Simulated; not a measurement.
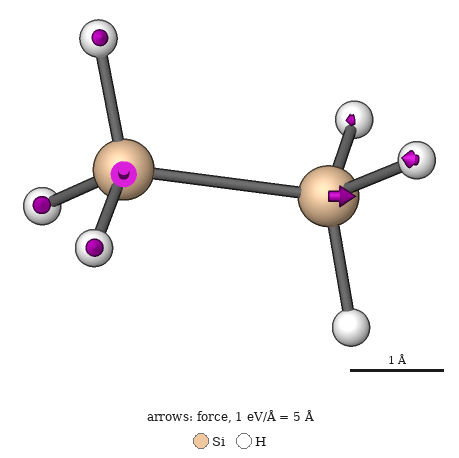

Starting geometry of Si$_{2}$H$_{6}$ with the computed forces as purple arrows. The picture is a ball-and-stick view, seen at a tilt.

These are results of RKS PBE0-D4/def2-TZVP, not measurements. Set-up: force threshold 0.005 eV/Å; at most 200 steps.

Q: What follows when this structure is relaxed?

A: It isn't relaxed: the largest force vector, on a Si atom, is 0.14 eV/Å. The final displacements follow the starting forces only in part (cosine between the two patterns 0.39). The atom that moves furthest after the best rigid fit is an H atom (0.040 Å). Largest moves by element: H 0.040 Å, Si 0.017 Å. Over 2 geometry steps the energy falls by 0.05 kcal/mol. Largest force component: 0.13 eV/Å at the start, 0.0025 eV/Å at the end. The run took 3.1 s on 4 threads of Intel Xeon Platinum 8259CL @ 2.50GHz, on a shared host.
